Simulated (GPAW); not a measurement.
# Work function of 1T-ZrSSe monolayer at several levels, part 2 of 2

Wanted: work functions and dipole of 1T-ZrSSe monolayer, with the cost of each level. Where a layer proves gapped, the work function hangs on where the smearing puts the Fermi level, and the band edges take its place.

GPAW 26.7.0; GPAW, PAW setups; layer in a repeated cell with vacuum, relaxation of atoms and in-plane cell (the session's first sound run).

So far, upper work function (eV): step 3 (the slab's potential, PBE, GPAW) 5.50; step 4 (self-consistent run: xc = "RPBE") 5.41; step 5 (self-consistent run: xc = "revPBE") 5.41; step 6 (self-consistent run: xc = "vdW-DF2", GPAW, PAW setups, GPAW) 5.82; step 7 (OptPBE vdW: xc = "optPBE-vdW", GPAW, PAW setups, GPAW) 5.69.

## 8. Self-consistent run: xc = "LDA"

Level of this step: GPAW, PAW setups; slab in vacuum (GPAW).

The same geometry under LDA, to see how far the functional moves the levels against the vacuum.

Input file run.py:

```python
import json
import numpy as np
from ase import Atoms
from gpaw import GPAW, PW

slab = Atoms(
    ['Se', 'Zr', 'S'],
    positions=[
        [1.86835, 1.07870, 8.00000],
        [-0.00000, -0.00000, 9.63753],
        [0.00000, 2.15739, 11.02499]],
    cell=[[3.73671, 0.0, 0.0], [-1.86835, 3.23609, 0.0], [0.0, 0.0, 19.025]],
    pbc=[True, True, False])

slab.calc = GPAW(mode=PW(400), xc='LDA', kpts={'size': (9, 9, 1), 'gamma': True},
                 occupations={'name': 'fermi-dirac', 'width': 0.05}, nbands='160%',
                 convergence={'density': 1e-05}, maxiter=200,
                 poissonsolver={'dipolelayer': 'xy'},
                 symmetry={'tolerance': 1e-3}, txt='slab.txt')
result = {}
energy = slab.get_potential_energy()
fermi = slab.calc.get_fermi_level()
v = slab.calc.get_electrostatic_potential().mean((0, 1)) - fermi
n = slab.calc.get_pseudo_density().mean((0, 1))
L = slab.cell[2, 2]
z = np.arange(len(v)) * L / len(v)
low, high = slab.positions[:, 2].min(), slab.positions[:, 2].max()
below, above = np.interp([low - 5.8, high + 5.8], z, v)
slopes = [np.interp(x, z, np.gradient(v, z)) for x in (low - 5.8, high + 5.8)]
eps = np.array([[slab.calc.get_eigenvalues(k, s) for k in range(len(slab.calc.get_ibz_k_points()))]
                for s in range(slab.calc.get_number_of_spins())]) - fermi
top, bottom = eps[eps < 0].max(), eps[eps > 0].min()
dipole = slab.get_dipole_moment()[2]
print(f'energy {energy:.4f} eV, Fermi level {fermi:.4f} eV, dipole {dipole:.5f} e A')
print(f'potential 5.8 A off the faces, from the Fermi level: lower {below:.4f} eV, upper {above:.4f} eV')
print(f'slope of the potential there: lower {slopes[0]:.5f}, upper {slopes[1]:.5f} eV/A')
print(f'nearest levels on the mesh: {top:.4f} and {bottom:.4f} eV')
print('magnetic moment', round(slab.get_magnetic_moment(), 3))
result.update(energy=energy, fermi=fermi, dipole=dipole, below=below, above=above, slopes=slopes, edges=[top, bottom],
              z=z.tolist(), v=v.tolist(), n=n.tolist(), positions=slab.positions.tolist(),
              forces=slab.get_forces(apply_constraint=False).tolist(), moments=slab.get_magnetic_moments().tolist())
json.dump(result, open('result.json', 'w'))
```

On the command line:

```bash
> OMP_NUM_THREADS=1 OPENBLAS_NUM_THREADS=1 python run.py
```

Log:

```text
energy -21.1659 eV, Fermi level -2.2044 eV, dipole 0.00505 e A
potential 5.8 A off the faces, from the Fermi level: lower 5.7967 eV, upper 5.7222 eV
slope of the potential there: lower -0.00003, upper 0.00002 eV/A
nearest levels on the mesh: -0.3005 and 0.3587 eV
magnetic moment 0.0
```

Run time: 23 s. Hardware: 1 thread of Arm Neoverse V1, shared host; peak memory 0.19 GiB.

Numbers from this step:

```
dipole along the normal                    : 0.005046 e·Å
levels nearest the Fermi level on the mesh : -0.3005, 0.3587 eV from the Fermi level
upper work function                        : 5.722 eV
lower work function                        : 5.797 eV
upper ionisation energy                    : 6.023 eV
```

Electrostatic potential energy of an electron (without an applied field's), less the Fermi level, planar mean against z:

```csv
z (Å),"electrostatic potential energy of an electron (without an applied field's), less the Fermi level, planar mean (eV)"
0,5.76
1,5.80
2,5.80
3,5.80
4,5.80
5,5.79
6,5.70
7,3.68
8,-14.4
9,-6.09
10,-11.7
11,-13.1
12,3.90
13,5.65
14,5.72
15,5.72
16,5.72
17,5.72
18,5.72
```

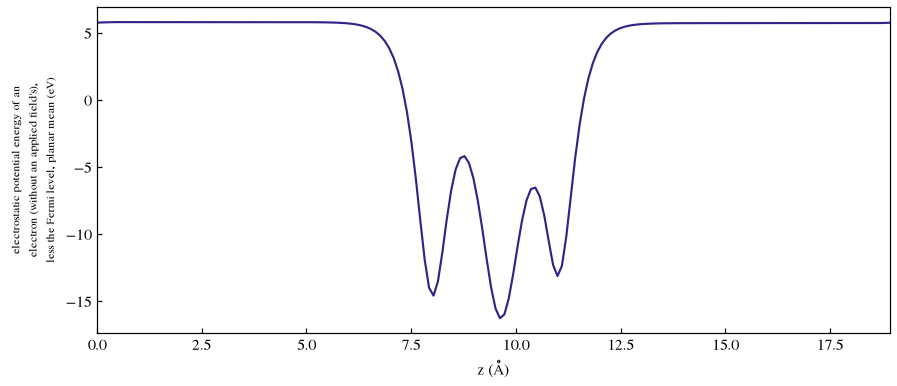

Electrostatic potential energy of an electron (without an applied field's), less the Fermi level, planar mean against z.

The highest filled level lies 0.301 eV under the Fermi level, so the ionisation energy from the upper face is 5.722 + 0.301 = 6.023 eV, against 5.845 eV in the base run.

## 9. Real-space grid: mode = "fd"

A real-space grid is a second complete basis, so it checks the plane-wave result.

run.py, as its differences from that of step 8:

```diff
@@ -3,3 +3,3 @@
 from ase import Atoms
-from gpaw import GPAW, PW
+from gpaw import GPAW
 
@@ -14,3 +14,3 @@
 
-slab.calc = GPAW(mode=PW(400), xc='LDA', kpts={'size': (9, 9, 1), 'gamma': True},
+slab.calc = GPAW(mode='fd', h=0.18, xc='PBE', kpts={'size': (9, 9, 1), 'gamma': True},
                  occupations={'name': 'fermi-dirac', 'width': 0.05}, nbands='160%',
```

Log:

```text
energy -19.2802 eV, Fermi level -5.5204 eV, dipole 0.00307 e A
potential 5.8 A off the faces, from the Fermi level: lower 5.5433 eV, upper 5.4974 eV
slope of the potential there: lower -0.00000, upper 0.00000 eV/A
nearest levels on the mesh: -0.3470 and 0.4054 eV
magnetic moment 0.0
```

Run time: 52 s. Hardware: 1 thread; peak memory 0.34 GiB.

Numbers from this step:

| Item | Value |
| --- | --- |
| dipole along the normal | 0.003071 e·Å |
| levels nearest the Fermi level on the mesh | -0.3470, 0.4054 eV from the Fermi level |
| upper work function | 5.497 eV |
| lower work function | 5.543 eV |
| upper ionisation energy | 5.844 eV |

The highest filled level lies 0.347 eV under the Fermi level, so the ionisation energy from the upper face is 5.497 + 0.347 = 5.844 eV, against 5.845 eV in the base run.

## 10. Atomic orbitals: mode = "lcao"

Atom-centred orbitals end a few angstrom from the surface, which tests how much the density's tail matters.

run.py, as its differences from that of step 9:

```diff
@@ -14,4 +14,4 @@
 
-slab.calc = GPAW(mode='fd', h=0.18, xc='PBE', kpts={'size': (9, 9, 1), 'gamma': True},
-                 occupations={'name': 'fermi-dirac', 'width': 0.05}, nbands='160%',
+slab.calc = GPAW(mode='lcao', basis='dzp', h=0.18, xc='PBE', kpts={'size': (9, 9, 1), 'gamma': True},
+                 occupations={'name': 'fermi-dirac', 'width': 0.05}, nbands='120%',
                  convergence={'density': 1e-05}, maxiter=200,
```

Log:

```text
energy -18.5409 eV, Fermi level -5.5092 eV, dipole -0.00178 e A
potential 5.8 A off the faces, from the Fermi level: lower 5.4959 eV, upper 5.5226 eV
slope of the potential there: lower 0.00000, upper 0.00000 eV/A
nearest levels on the mesh: -0.2924 and 0.3506 eV
magnetic moment 0.0
```

Wall time 41 s (1 thread); peak memory 0.25 GiB.

Numbers from this step:

```yaml
dipole_along_the_normal: -0.001782 e·Å
levels_nearest_the_fermi_level_on_the_mesh: -0.2924, 0.3506 eV from the Fermi level
upper_work_function: 5.523 eV
lower_work_function: 5.496 eV
upper_ionisation_energy: 5.815 eV
```

Electrostatic potential energy of an electron (without an applied field's), less the Fermi level, planar mean against z:

```csv
z (Å),"electrostatic potential energy of an electron (without an applied field's), less the Fermi level, planar mean (eV)"
0,5.51
1,5.50
2,5.50
3,5.50
4,5.50
5,5.50
6,5.44
7,3.47
8,-14.8
9,-6.60
10,-12.2
11,-13.3
12,3.75
13,5.47
14,5.52
15,5.52
16,5.52
17,5.52
18,5.52
```

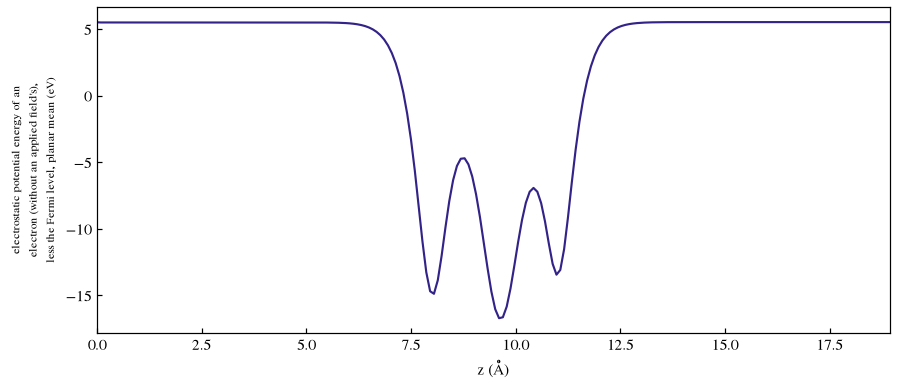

Electrostatic potential energy of an electron (without an applied field's), less the Fermi level, planar mean, plotted against z.

The highest filled level lies 0.292 eV under the Fermi level, so the ionisation energy from the upper face is 5.523 + 0.292 = 5.815 eV, against 5.845 eV in the base run.

## 11. Cost and result by level

Times are for 1 thread of Arm Neoverse V1, shared host. The series side by side:

```csv
no.,run,upper ionisation energy (eV),time,memory (GiB)
1,pw,5.845,24 s,0.19
2,RPBE,5.779,24 s,0.19
3,revPBE,5.772,23 s,0.2
4,vdW DF2,6.205,33 s,0.35
5,optPBE vdW,6.059,32 s,0.35
6,LDA,6.023,23 s,0.19
7,fd,5.844,52 s,0.34
8,lcao,5.815,41 s,0.25
```

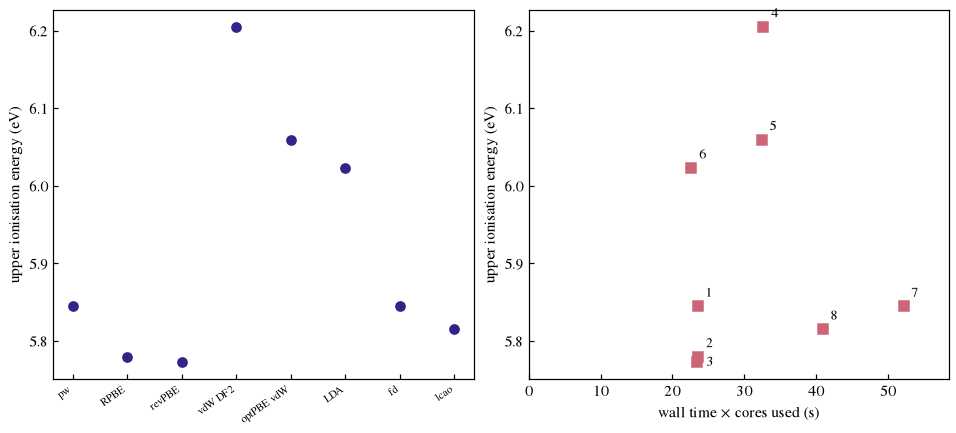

The series as plots; the last panel sets the first result against cost, with the runs numbered as in the table.

## 12. Side by side

Results and costs are gathered.

This step: comparison of work functions, dipole and cost (GPAW 26.7.0).

Ladder, by row:

```csv
step,code,"work function, upper (eV)","work function, lower (eV)",dipole (e Å),wall time (s),peak memory (GiB),threads
pw,GPAW,5.498,5.544,0.003129,23.55,0.19,1
RPBE,GPAW,5.411,5.452,0.002804,23.56,0.19,1
revPBE,GPAW,5.41,5.452,0.00289,23.42,0.2,1
vdW-DF2,GPAW,5.817,5.856,0.002684,32.62,0.35,1
optPBE-vdW,GPAW,5.69,5.74,0.00335,32.48,0.35,1
LDA,GPAW,5.722,5.797,0.005046,22.62,0.19,1
fd,GPAW,5.497,5.543,0.003071,52.23,0.34,1
lcao,GPAW,5.523,5.496,-0.001782,40.95,0.25,1
```

## 13. What came out

* work function, upper and lower face (Fermi level placed in the gap by the smearing): 5.498 and 5.544 eV
* ionisation energy from the upper face (highest filled level on the mesh): 5.84 eV
* electron affinity from the upper face (lowest empty Kohn-Sham level on the mesh): 5.09 eV
* dipole along the normal: 0.00313 e Å

With plane waves and PBE the ionisation energy from the upper face is 5.84 eV and the Kohn-Sham electron affinity 5.09 eV. The levels nearest the Fermi level on the mesh lie 0.751 eV apart, so the slab is gapped there: the smearing puts the Fermi level inside the gap, and from either face the ionisation energy is the work function plus 0.35 eV. Both are Kohn-Sham levels on the mesh, and semilocal gaps are too small, so the affinity tends to come out too large and the ionisation energy too small. Work functions of a gapped slab move with the place of the Fermi level in the gap; over the runs without a planted fault the highest filled level on the mesh lies 5.77 (revPBE) to 6.21 eV (vdW-DF2) under the upper vacuum level. The layer's cell and atoms come from the relaxation; spin-orbit coupling and temperature are left out.

[Logs are printed without paths, hosts, clocks, repeated set-up lines and the standing remarks that a program may print on its own settings, such as how far it seeks lower states.]

[Hosts, paths, dates, database ids (printed as entryN), source tags and the programs' standing remarks are cut or masked in the printed files.]
